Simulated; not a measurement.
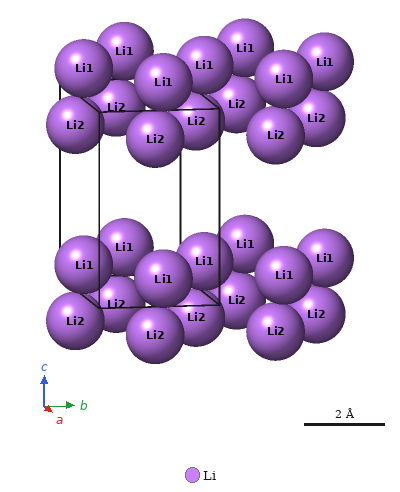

Figure 1. The structure (spheres-only view of the cell 2 times as large as that of the calculation, set on its symmetry axes, repeated 1 × 2 × 1, seen slightly off an axis; atoms are numbered from 1 in the order of the input). An atom can appear more than once, as a periodic image.

## Single-point calculation of Li

Li (C2/m, 2 atoms in the cell), computed with DFT, PBE, all-electron LAPW, no spin polarisation.

The structure was built on a prototype by a generator; it need not be a known phase. Figures and captions count atoms from 1; the log counts them from 0 in places.

Input:
```yaml
crystal:
  lattice:
    - [3.0646488937, 0.0, 0.0]
    - [-1.5323244468, 2.6540637956, 0.0]
    - [0.0, 0.0, 4.9647312077]
  atoms:
    - { symbol: Li, position: [0.2133333333, 0.6066666667, 0.16] }
    - { symbol: Li, position: [0.7866666667, 0.3933333333, 0.84] }
kpoints:
  mp_grid: { grid: [11, 11, 6] }
scf:
  occupations: { method: fermi_dirac, width: 0.05 }
hamiltonian:
  xc: pbe
  pseudopotentials: { kind: all_electron, lapw: { basis_error: 0.001 } }
output:
  forces: true
  stress: true
  eigenvalues: true
  populations: true
accuracy: high
```

Hardware: 1 thread of AMD EPYC (Zen 5), 32 GiB of memory available, shared host.

Run as:
```bash
dft run input.yaml --threads 1 --pin off --max-ram 2048MiB --backend cpu --events-out ev --progress --plain --runs-dir out
```

What the program printed:
```
Li: projections on atomic orbitals take those of the free atom 1s2 2s1, of charge +0.00 (hamiltonian.pseudopotentials.projection_atoms)
LAPW: plane waves up to 7.740 Å⁻¹, error target 1.0e-3 eV per atom; small_component_spin mean_spin; Li in spheres of 0.975 Å, 3 of its electrons in bands, Dirac shells [] (how accurate: hamiltonian.pseudopotentials.lapw.basis_error, Limitations)
Engine: dft, x86_64-unknown-linux-gnu
Pseudopotentials: kind: all_electron
Pseudopotential: Li, LAPW, valence charge 3, lapw/all_electron/scalar/gaussian/Li, Koelling and Harmon's equation, gaussian nucleus
Functional definition: PBE
  parameter kappa = 0.804
  parameter beta = 0.06672455060314922
  exchange = pbe_x(kappa = kappa, mu = beta*pi^2/3)
  correlation = pbe_c(beta = beta)
Crystal: 2 atoms, lattice volume = 40.382 Å³
Basis set: ecut = 228.27043974182823 eV, 313 PW (Γ), exchange–correlation at level 2
Bands: 7, of which v1, the nominal top of the filled ones, is band 3 counted from 1 (2 counted from 0)
Symmetry: 4 space group operations
Space group: C2/m (ITA 12), of the structure as read, at distance tolerance 3.4e-5 Å
k-points: 204 of 726
Non-local potential: Li, projectors of the file, none
Initial density: superposition of atomic densities (chi_scale 0.1, normalization cell)
Initial wavefunctions: plane waves of lowest kinetic energy (no species holds an atomic orbital)
Functional: x = pbe(κ = 0.804, μ = 0.2195149727645171), c = pbe(β = 0.06672455060314922)
iter 1 solved again at ethr=1.59e-2 eV; its pass at ethr=1.00e-1 eV (dr2=9.55e-1 eV) is discarded
SCF iter   1: F=—  HF=-408.893734 eV  |F-HF|=—  |Δ(HF+E_count)|=         —  Δρ=2.20e-2  dr2=9.56e-1  ethr=1.59e-2  ⟨swp⟩=2.0  Hψ=10123  notcnv=0
preconditioner: auto → none  [metal: Δε(μ)=0.019 eV  Ē_g=6.482 eV  σ=0.050 eV  W_gap=0.09  n_scr=2 (ndim 8)  ℏωp=8.3 eV  f_vac=0.000  D(μ)=0.69/eV (n_scr^D=2)  sad-step TF]
SCF iter   2: F=—  HF=-408.743652 eV  |F-HF|=—  |Δ(HF+E_count)|=   1.50e-1  Δρ=1.53e-2  dr2=4.78e-1  ethr=1.59e-2  ⟨swp⟩=2.0  Hψ=4080  notcnv=0
iter 3 solved again at ethr=7.96e-6 eV; its pass at ethr=7.97e-3 eV (dr2=4.78e-4 eV) is discarded
SCF iter   3: F=—  HF=-408.607540 eV  |F-HF|=—  |Δ(HF+E_count)|=   1.36e-1  Δρ=6.90e-4  dr2=4.81e-4  ethr=7.96e-6  ⟨swp⟩=2.4  Hψ=7583  notcnv=0
SCF iter   4: F=—  HF=-408.607816 eV  |F-HF|=—  |Δ(HF+E_count)|=         —  Δρ=3.56e-4  dr2=2.51e-4  ethr=7.96e-6  ⟨swp⟩=2.0  Hψ=3309  notcnv=0
the basis was enlarged: its passes take 93.3 KiB over the memory plan, 1 of 1 planned eigensolver slots
SCF iter   5: F=—  HF=-408.607762 eV  |F-HF|=—  |Δ(HF+E_count)|=   5.36e-5  Δρ=9.62e-6  dr2=5.45e-8  ethr=4.18e-6  ⟨swp⟩=2.0  Hψ=3309  notcnv=0
SCF iter   6: F=-408.607768 eV  HF=-408.607768 eV  |F-HF|=8.23e-10  |Δ(HF+E_count)|=   5.43e-6  Δρ=1.79e-6  dr2=4.23e-9  ethr=9.08e-10  ⟨swp⟩=3.1  Hψ=3972  notcnv=0
SCF 1 converged in 6 iterations: F = -408.607768 eV  dr2 = 4.23e-9
```

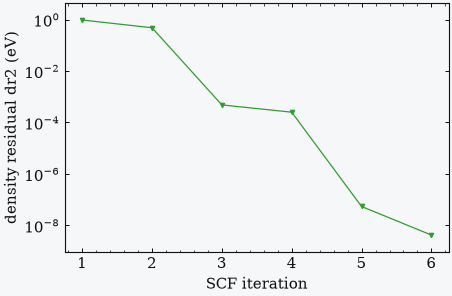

Figure 2. Convergence of the self-consistent field: density residual dr2 against the SCF iteration. The residual falls at every step.

```
SCF converged after 6 iterations
Free energy (F): -408.607768 eV
Harris-Foulkes:  -408.607768 eV  (|F-HF|=8.23e-10)
Internal energy: -408.599882 eV  (E = F + TS)
E sigma→0 (E₀):  -408.603825 eV
Entropy (-TS):   -0.007886 eV (-3.943 meV/atom)
Fermi energy:    0.768530 eV
--- Per-component energies (eV) ---
  E_band       = -184.820271
  E_kinetic    = 408.088946
  E_xc         = -102.026302
  E_electrostatic = -714.662526  (all electrons and nuclei)
  E_smearing   = -0.007886  (= −TS)
  E_closure    = 0.000000  (closes the sum)
  E_atoms      = -405.569258  (free atoms, spherical and without spin; not in F)
  Σ components = -408.607768   (vs F -408.607768, Δ=0.00e0)
  Basis errors (estimates in eV, not in F): energy 4.8e-4 per atom: plane waves 4.5e-4 (2.7e-4 summed), levels above the bands 2.1e-60, relativity 2.2e-9, radial functions 3.2e-5, core shells 0.0e0; eigenvalues (radial functions only) 5.7e-7; not estimated: angular momenta, meshes, grids; target (lapw.basis_error) 1.0e-3; muffin-tin radii Li 0.975 Å
--- Forces (eV/Å), atoms counted from 1 ---
  atom   1  Li     0.50316364     0.29050166     1.76076598
  atom   2  Li    -0.50316364    -0.29050166    -1.76076598
  max |Σ_I F_I| component: 2.22e-16 eV/Å
--- Stress (GPa, compression-positive) ---
        2.756067       1.784354       2.948024
        1.784354       0.695673       1.702043
        2.948024       1.702043       7.272845
  P = ⅓ Tr σ = 3.5749 GPa (35.749 kbar)
--- Band table (eV; the first three rows and the last of 204) ---
  k-point 0: bands = ["-46.0514", "-45.8283", "-2.5735", "1.6220", "3.0299", "12.3061", "12.8908"]
  k-point 1: bands = ["-46.0512", "-45.8284", "-2.4489", "0.7027", "4.2075", "12.3026", "12.9467"]
  k-point 2: bands = ["-46.0509", "-45.8287", "-2.0847", "-0.4101", "6.0149", "11.7985", "12.8460"]
  k-point 203: bands = ["-46.0141", "-45.8412", "1.1478", "1.6014", "4.6856", "4.8331", "8.3183"]
--- Löwdin populations: 2 sites ---
  site symbol       q [e]
     0     Li      2.8694
     1     Li      2.8694
  spilling = 0.043532 (of n_electrons = 6.000000)
```

File populations.tsv:
```
# site	symbol	l	j	q
# orbitals = lowdin
# n_electrons = 6.000000
# spilling = 0.043532
# projection_atom_Li: 1s2 2s1
0	Li	0_1S	-	1.986462
0	Li	0_2S	-	0.882942
1	Li	0_1S	-	1.986462
1	Li	0_2S	-	0.882942
```

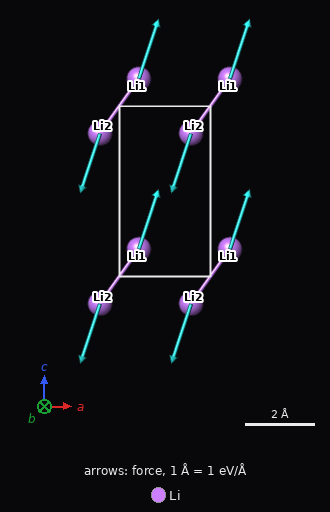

Figure 3. Forces on the atoms as teal arrows (ball-and-stick view of the cell of the calculation, along the b axis; atoms are numbered from 1 in the order of the input). The largest act on Li1, Li2 (1.85 eV/Å). The geometry is not a stationary point of this energy.

Key numbers:

```json
{"quantity": "outcome", "value": "converged"}
{"quantity": "space group (tolerance 0.01 Å)", "value": "C2/m (12)"}
{"quantity": "electrons in bands (core shells apart)", "value": "6"}
{"quantity": "free energy", "value": "−408.6078 eV"}
{"quantity": "Fermi energy", "value": "0.769 eV"}
{"quantity": "pressure", "value": "3.57 GPa"}
{"quantity": "largest force (length of the vector)", "value": "1.854 eV/Å"}
{"quantity": "wall time", "value": "3.4 s"}
{"quantity": "peak memory", "value": "0.34 GiB"}
```

Settings chosen away from the usual ones: accuracy = "high".
